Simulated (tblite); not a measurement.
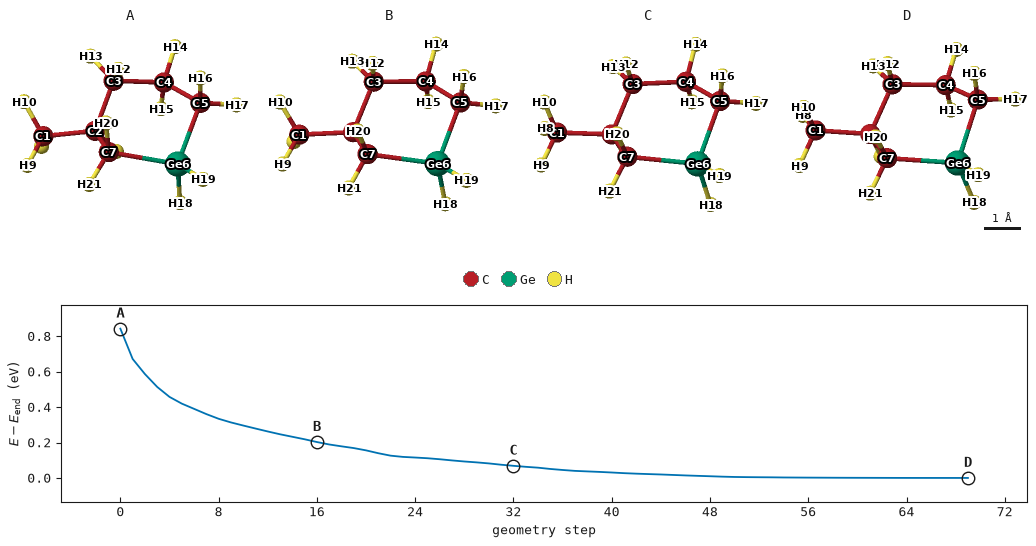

Frames of a relaxation of C$_{6}$H$_{14}$Ge, marked on the history of the run. A ball-and-stick model, seen at a tilt.

These are results of tblite 0.8.0, GFN2-xTB geometry optimisation, gas phase, not measurements. 

What happens along the run?

The atom that moves furthest after the best rigid fit is an H atom (1.05 Å). By element the largest moves are H 1.05 Å, C 0.32 Å, Ge 0.12 Å. Some distances before and after: Ge–H 1.563 → 1.507 Å, C–C 1.491 → 1.532 Å, C–H 1.126 → 1.093 Å, C–C 1.510 → 1.529 Å. Among the angles between lasting bonds that change: C–C–Ge 101.4° → 109.8°, H–C–H 114.2° → 106.9°, C–C–C 106.8° → 114.1°. Among other motions, torsion angles change about C–C by about 40°, C–C by about 25°, C–C by about 25°. The energy falls by 0.842 eV in 69 geometry steps. From step 0 to 16: H atoms move most (0.32 Å), energy −0.640 eV. From step 16 to 32: an H atom moves most (0.49 Å), energy −0.134 eV. From step 32 to 69: an H atom moves most (0.39 Å), energy −0.068 eV.

Timing: the GFN2-xTB geometry optimisation behind this (21 atoms in its input) took 0.75 s of wall time on one thread of AMD EPYC 7R43, with a peak memory of 0.18 GiB. The host was shared with other jobs.
